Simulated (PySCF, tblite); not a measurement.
# C3H6GeO3: geometry, infrared bands and NMR shifts

Wanted: the infrared bands and NMR shifts of C3H6GeO3 (`C[C](=O)[GeH2][C](=O)O`), by calculation.

The runs use tblite 0.8.0 and PySCF 2.14.0, with density-fitted response routines of our own; the level of theory stands in each step. All values are computed, except where a source is named. Atoms are numbered from 0 throughout.

## 1. The molecule as given

13 atoms, charge 0, multiplicity 1; geometry from: force field or distance geometry start.

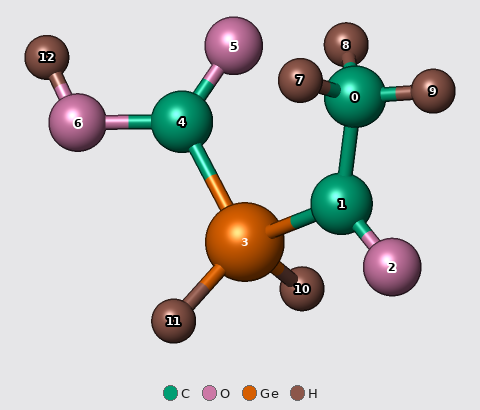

As it starts; carbon teal, oxygen pink, germanium orange, hydrogen brown, atoms numbered.

## 2. Geometry optimisation with GFN2-xTB

What the job is given:

```
{"job": {"kind": "relax", "xc": "GFN2-xTB", "basis": "xTB"}, "charge": 0, "multiplicity": 1}
C     -1.696200     0.659000     0.440400
C     -1.361400    -0.543600    -0.359500
O     -2.248200    -1.213900    -0.836600
Ge     0.491800    -1.061000    -0.609200
C      1.576300     0.224900     0.307500
O      1.292400     0.583900     1.483300
O      2.661100     0.746600    -0.394600
H     -1.698500     1.517600    -0.268800
H     -1.014100     0.833500     1.294600
H     -2.742400     0.488800     0.810600
H      0.722100    -2.435800     0.079300
H      0.801400    -1.228000    -2.086300
H      3.211400     1.428500     0.121500
```

Command:

```
$ OMP_NUM_THREADS=1 python probes_run.py task.json out
```

The driver reads the jobs from task.json and runs them one after another.

The program printed:

```text
step      E/eV     max force
  0    -640.94131    4.249
  1    -641.19036    4.207
  2    -641.31199    0.709
  3    -641.32909    0.429
  4    -641.36415    0.495
  5    -641.37796    0.495
  6    -641.39177    0.407
  7    -641.39892    0.232
  8    -641.40449    0.243
  9    -641.40873    0.175
 10    -641.41262    0.171
 11    -641.41548    0.167
 12    -641.41821    0.156
 13    -641.42097    0.135
 14    -641.42345    0.136
 15    -641.42528    0.102
 16    -641.42682    0.100
 17    -641.42856    0.148
 18    -641.43041    0.154
 19    -641.43193    0.107
 20    -641.43303    0.096
 21    -641.43401    0.106
 22    -641.43516    0.105
 23    -641.43650    0.117
 24    -641.43766    0.098
 25    -641.43841    0.068
 26    -641.43886    0.050
 27    -641.43921    0.053
 28    -641.43957    0.060
 29    -641.43997    0.057
 30    -641.44044    0.072
 31    -641.44110    0.087
 32    -641.44201    0.096
 33    -641.44318    0.112
 34    -641.44446    0.110
 35    -641.44559    0.078
 36    -641.44651    0.078
 37    -641.44732    0.062
 38    -641.44792    0.057
 39    -641.44830    0.044
 40    -641.44856    0.043
 41    -641.44875    0.041
 42    -641.44893    0.042
 43    -641.44917    0.049
 44    -641.44947    0.046
 45    -641.44979    0.044
 46    -641.45003    0.044
 47    -641.45025    0.050
 48    -641.45050    0.041
 49    -641.45073    0.043
 50    -641.45094    0.038
 51    -641.45115    0.049
 52    -641.45134    0.049
 53    -641.45149    0.027
 54    -641.45160    0.021
 55    -641.45167    0.030
 56    -641.45175    0.035
 57    -641.45185    0.029
 58    -641.45192    0.025
 59    -641.45198    0.024
 60    -641.45203    0.021
 61    -641.45211    0.027
 62    -641.45218    0.022
 63    -641.45224    0.018
 64    -641.45229    0.016
 65    -641.45233    0.021
 66    -641.45240    0.031
 67    -641.45249    0.033
 68    -641.45259    0.024
 69    -641.45268    0.026
 70    -641.45277    0.028
 71    -641.45287    0.030
 72    -641.45296    0.024
 73    -641.45303    0.021
 74    -641.45308    0.022
 75    -641.45317    0.048
 76    -641.45332    0.072
 77    -641.45368    0.089
 78    -641.45411    0.070
 79    -641.45427    0.029
 80    -641.45434    0.024
 81    -641.45438    0.026
 82    -641.45450    0.044
 83    -641.45472    0.066
 84    -641.45504    0.065
 85    -641.45536    0.035
 86    -641.45547    0.064
 87    -641.45567    0.033
 88    -641.45576    0.034
 89    -641.45598    0.036
 90    -641.45615    0.038
 91    -641.45642    0.034
 92    -641.45654    0.086
 93    -641.45687    0.051
 94    -641.45710    0.039
 95    -641.45736    0.051
 96    -641.45752    0.082
 97    -641.45771    0.051
 98    -641.45855    0.109
 99    -641.45932    0.137
100    -641.46074    0.217
101    -641.46209    0.160
102    -641.46238    0.490
103    -641.46510    0.130
104    -641.46692    0.132
105    -641.46679    0.998
106    -641.47232    0.121
107    -641.47529    0.119
108    -641.47246    1.213
109    -641.47996    0.164
110    -641.48259    0.156
111    -641.48283    1.012
112    -641.48826    0.064
113    -641.49009    0.110
114    -641.48957    0.609
115    -641.49243    0.082
116    -641.49302    0.068
117    -641.49362    0.208
118    -641.49403    0.078
119    -641.49439    0.030
120    -641.49458    0.053
121    -641.49472    0.042
122    -641.49495    0.054
123    -641.49573    0.087
124    -641.49668    0.121
125    -641.49783    0.199
126    -641.49921    0.192
127    -641.50154    0.107
128    -641.50247    0.311
129    -641.50350    0.155
130    -641.50441    0.134
131    -641.50521    0.099
132    -641.50580    0.130
133    -641.50636    0.083
134    -641.50669    0.094
135    -641.50698    0.050
136    -641.50717    0.056
137    -641.50731    0.061
138    -641.50752    0.066
139    -641.50778    0.065
140    -641.50806    0.085
141    -641.50829    0.079
142    -641.50860    0.068
143    -641.50888    0.077
144    -641.50914    0.048
145    -641.50936    0.035
146    -641.50965    0.039
147    -641.50987    0.035
148    -641.50998    0.020
149    -641.51001    0.017
150    -641.51003    0.009
```

Step by step: (not every step is listed)

```csv
step,energy from step 0 (eV),largest force (eV/Å)
0,0.0000,4.2489
1,-0.2491,4.2072
2,-0.3707,0.7088
3,-0.3878,0.4294
4,-0.4228,0.4947
5,-0.4366,0.4948
6,-0.4505,0.4071
7,-0.4576,0.2322
8,-0.4632,0.2429
21,-0.4927,0.1062
34,-0.5032,0.1095
47,-0.5089,0.0503
60,-0.5107,0.0209
73,-0.5117,0.0211
86,-0.5142,0.0637
99,-0.5180,0.1366
112,-0.5469,0.0643
125,-0.5565,0.1987
138,-0.5662,0.0661
145,-0.5680,0.0348
146,-0.5683,0.0395
147,-0.5686,0.0352
148,-0.5687,0.0203
149,-0.5687,0.0166
150,-0.5687,0.0095
```

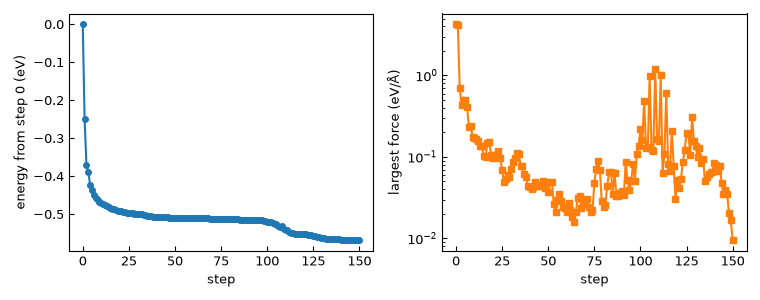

Energy and force, step by step.

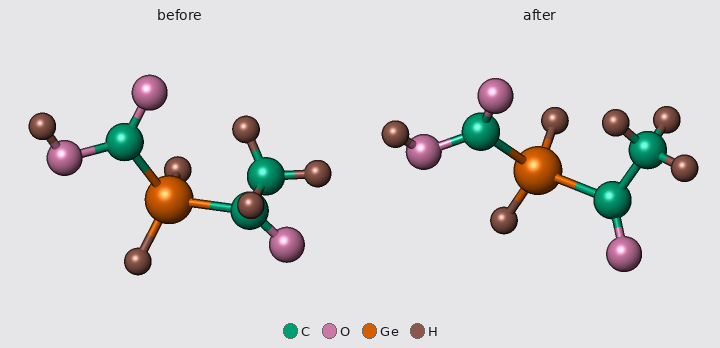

Before and after, at one scale.

Distances of close pairs at the start and the end, largest changes first:

```csv
bond,before (Å),after (Å),change (Å)
C1–Ge3,1.940,2.024,+0.084
Ge3–C4,1.916,1.993,+0.077
C4–O6,1.394,1.328,-0.065
C4–O5,1.262,1.201,-0.060
Ge3–H10,1.555,1.509,-0.046
O6–H12,1.017,0.975,-0.042
C0–H9,1.123,1.088,-0.035
C0–H7,1.114,1.091,-0.023
```

The next job starts from the end point, and lists it.

## 3. Vibrational analysis with GFN2-xTB

What the job is given:

```
{"job": {"kind": "ir", "xc": "GFN2-xTB", "basis": "xTB"}, "charge": 0, "multiplicity": 1}
C     -1.924217     0.313323     0.685905
C     -1.386106    -0.295045    -0.564745
O     -1.958093    -0.330364    -1.619164
Ge     0.494305    -1.022343    -0.387648
C      1.683518     0.513956     0.057856
O      1.455629     1.359106     0.880752
O      2.767831     0.509553    -0.709205
H     -1.200666     1.043687     1.051266
H     -2.010827    -0.466100     1.442709
H     -2.891582     0.782612     0.521437
H      0.601797    -1.984833     0.768929
H      1.014065    -1.691470    -1.626249
H      3.349957     1.268403    -0.519571
```

The program printed:

```text
mode    cm-1     km/mol
  1      29.5      3.36
  2      45.7      7.30
  3      64.0      1.36
  4     150.9      0.96
  5     195.5      2.65
  6     212.0      2.99
  7     305.4      6.06
  8     335.2     29.46
  9     368.2      6.95
 10     401.6     36.28
 11     489.8     33.75
 12     559.2     81.40
 13     586.6    186.50
 14     633.8     97.48
 15     654.0     46.61
 16     706.0    128.91
 17     793.6    201.91
 18     960.6      5.24
 19     970.3      4.06
 20    1101.0    154.14
 21    1116.9    231.85
 22    1198.4     59.37
 23    1354.7     47.32
 24    1428.1     17.17
 25    1431.4     17.65
 26    1753.4    518.41
 27    1760.2    235.50
 28    1921.7    229.85
 29    2019.2    471.95
 30    2988.9      1.15
 31    3003.1      4.26
 32    3037.6     18.39
 33    3343.9      9.95
```

The strongest bands and the atoms that carry them (share of the mass-weighted mode):

```csv
cm⁻¹,km/mol,atoms
587,186.5,H11 76 %
794,201.9,"H11 48 %, H10 46 %"
1101,154.1,"C1 40 %, H9 30 %, C0 20 %"
1117,231.8,"O6 45 %, C4 22 %, H12 21 %"
1753,518.4,"C1 36 %, O2 24 %, C4 23 %, O5 15 %"
1760,235.5,"C4 37 %, O5 23 %, C1 23 %, O2 15 %"
1922,229.8,"H10 78 %, H11 20 %"
2019,471.9,"H11 78 %, H10 20 %"
```

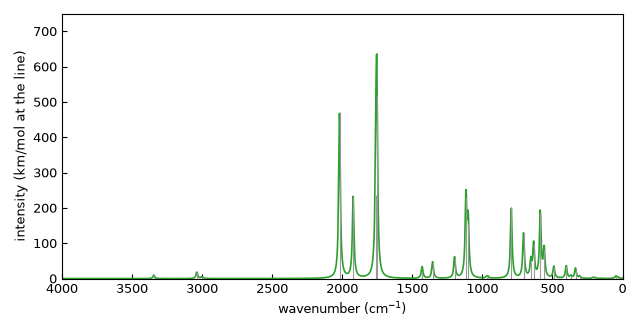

The infrared spectrum from these modes, unscaled. Lines are broadened to a width of 14 cm⁻¹ (Lorentzian).

## 4. Nuclear shieldings: PBE0/pcSseg-1

Same as in step 3 but for these lines:

```diff
@@ -1,2 +1,2 @@
-{"job": {"kind": "ir", "xc": "GFN2-xTB", "basis": "xTB"}, "charge": 0, "multiplicity": 1}
+{"job": {"kind": "nmr", "xc": "PBE0", "basis": "pcSseg-1"}, "charge": 0, "multiplicity": 1}
 C     -1.924217     0.313323     0.685905
```

Method: GIAO PBE0/pcSseg-1 NMR shielding, non-relativistic, gas phase.

The program printed:

```text
coarse grid: 53328 points
cycle   1  E = -2419.4194605403  dE =  4.502e-01  |g| = 1.414e+00  |ddm| = 3.414e+00
cycle   2  E = -2418.4478495662  dE =  9.716e-01  |g| = 2.622e+00  |ddm| = 2.775e+00
cycle   3  E = -2419.6658235018  dE = -1.218e+00  |g| = 4.793e-01  |ddm| = 2.338e+00
cycle   4  E = -2419.7037720569  dE = -3.795e-02  |g| = 1.512e-01  |ddm| = 3.632e-01
cycle   5  E = -2419.7071786203  dE = -3.407e-03  |g| = 4.068e-02  |ddm| = 1.036e-01
cycle   6  E = -2419.7074698330  dE = -2.912e-04  |g| = 1.369e-02  |ddm| = 3.248e-02
cycle   7  E = -2419.7074995811  dE = -2.975e-05  |g| = 5.623e-03  |ddm| = 1.184e-02
cycle   8  E = -2419.7075049425  dE = -5.361e-06  |g| = 1.691e-03  |ddm| = 4.131e-03
final grid: 112520 points
cycle   9  E = -2419.7075822129  dE =  1.113e-06  |g| = 3.114e-03  |ddm| = 3.623e-03
cycle  10  E = -2419.7075766572  dE =  5.556e-06  |g| = 6.369e-03  |ddm| = 5.144e-03
cycle  11  E = -2419.7075839261  dE = -7.269e-06  |g| = 5.011e-04  |ddm| = 3.521e-03
cycle  12  E = -2419.7075839677  dE = -4.164e-08  |g| = 3.772e-05  |ddm| = 3.489e-04
cycle  13  E = -2419.7075839680  dE = -2.633e-10  |g| = 1.809e-05  |ddm| = 4.216e-05
converged SCF energy = -2419.7075839680

GIAO shielding tensors (ppm)
atom      isotropic    diamagn.    paramagn.     s11        s22        s33       span
  0 C      145.227     252.466    -107.239    111.705    132.343    191.633     79.928
  1 C      -41.286     252.831    -294.117   -109.429    -98.651     84.223    193.653
  2 O     -469.998     399.729    -869.728  -1229.511   -476.958    296.474   1525.985
  3 Ge    1576.556    2755.652   -1179.096   1466.462   1590.620   1672.585    206.123
  4 C        3.135     255.309    -252.174   -100.958     35.443     74.920    175.878
  5 O     -155.307     403.764    -559.071   -477.561   -223.871    235.510    713.071
  6 O       97.531     391.285    -293.754    -72.912    136.132    229.373    302.285
  7 H       28.264      31.193      -2.929     24.625     29.292     30.874      6.249
  8 H       29.125      29.616      -0.491     26.220     29.151     32.004      5.784
  9 H       29.409      28.457       0.951     26.449     26.814     34.962      8.513
 10 H       26.961      28.879      -1.918     21.372     22.629     36.882     15.509
 11 H       27.419      28.842      -1.423     20.731     22.950     38.577     17.846
 12 H       24.884      29.522      -4.638     18.188     22.811     33.652     15.464
```

Run time: 44 s. Hardware: 1 thread of Arm Neoverse N1, shared host; peak memory 0.83 GiB.

The references, computed at this level on geometries of the same kind, shield at (ppm): ¹H TMS 31.72, ¹³C TMS 186.9, ¹⁷O H2O 336.1, ⁷³Ge GeMe4 1331. Their shielding less the atom's gives the shift. The references are single molecules in the gas phase, so shifts against H2O, NH3, PH3, H3PO4 or CFCl3 are not on the usual liquid scales and can be off by tens of ppm. Atoms listed in one row are averaged.

```csv
atoms,environment,σ (ppm),δ (ppm)
C1,carbonyl carbon,-41.3,228.2
C4,carbonyl carbon,3.1,183.8
C0,methyl carbon α to a carbonyl,145.2,41.7
H12,hydrogen on an acid hydroxyl oxygen,24.88,6.83
"H10, H11",hydrogen on a germanium bonded to 2 C,27.19,4.53
"H7, H8, H9",hydrogen on a methyl carbon α to a carbonyl,28.93,2.78
O2,carbonyl oxygen,-470.0,806.1
O5,carbonyl oxygen,-155.3,491.4
O6,acid hydroxyl oxygen,97.5,238.5
Ge3,"germanium bonded to 2 C, 2 H",1577,-246
```

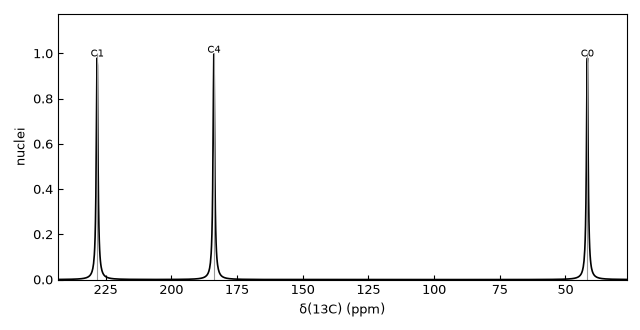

¹³C lines at the computed shifts, without couplings. Lines are broadened to a width of 0.75 ppm (Lorentzian).

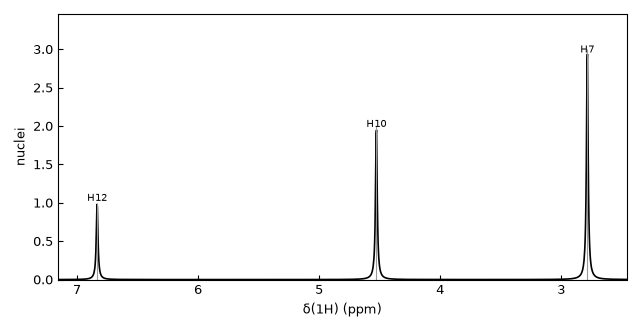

¹H lines at the computed shifts, without couplings. Lines are broadened to a width of 0.02 ppm (Lorentzian).

Charges from the same density, by scheme (e):

```csv
atoms,Mulliken,IAO,Hirshfeld,ESP fit
C0,-0.25,-0.48,-0.12,-0.52
C1,-0.05,0.21,0.10,0.61
O2,-0.33,-0.37,-0.22,-0.47
Ge3,0.45,0.49,0.31,0.02
C4,0.20,0.32,0.13,0.61
O5,-0.40,-0.45,-0.26,-0.52
O6,-0.35,-0.46,-0.17,-0.58
```

ESP fit charges:

C0 -0.52; C1 0.61; O2 -0.47; Ge3 0.02; C4 0.61; O5 -0.52; O6 -0.58; H7 0.15; H8 0.14; H9 0.16; H10 -0.03; H11 0.00; H12 0.44

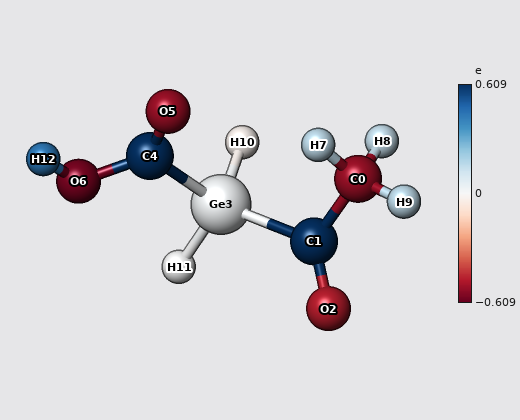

ESP fit charges, as colours on the atoms.

Mayer bond orders: C0–C1 0.98, C1–O2 1.96, C1–Ge3 0.83, Ge3–C4 0.73, C4–O5 1.89, C4–O6 1.12.

## 5. Summary of results

| quantity | value |
| --- | --- |
| strongest single infrared mode (GFN2-xTB) | 1753 cm⁻¹, 518 km/mol |
| zero-point energy (GFN2-xTB) | 51.4 kcal/mol |
| ¹³C shifts against TMS (PBE0/pcSseg-1) | 228.2, 183.8, 41.7 ppm |
| ¹H shifts against TMS (PBE0/pcSseg-1, means over atoms taken as alike) | 6.83, 4.53, 2.78 ppm |
| ¹⁷O shifts against H2O (PBE0/pcSseg-1) | 806.1, 491.4, 238.5 ppm |
| ⁷³Ge shifts against GeMe4 (PBE0/pcSseg-1) | -246 ppm |

Relaxing lowered the energy by 0.569 eV in 150 steps; the close pair that moved most is C1–Ge3, from 1.940 to 2.024 Å. All 33 modes are real, so the xTB geometry is a minimum. The strongest single mode, at 1753 cm⁻¹, moves mainly C1, O2 and C4. GFN2-xTB is a fitted tight-binding method: band positions and strengths are rough. Its intensities can rank the bands wrongly. At PBE0/pcSseg-1: The largest span, 1526 ppm, is at O2, where the paramagnetic term is -870 ppm. Spin-orbit coupling is left out, which matters for shieldings and couplings at and beside the heavy atoms.
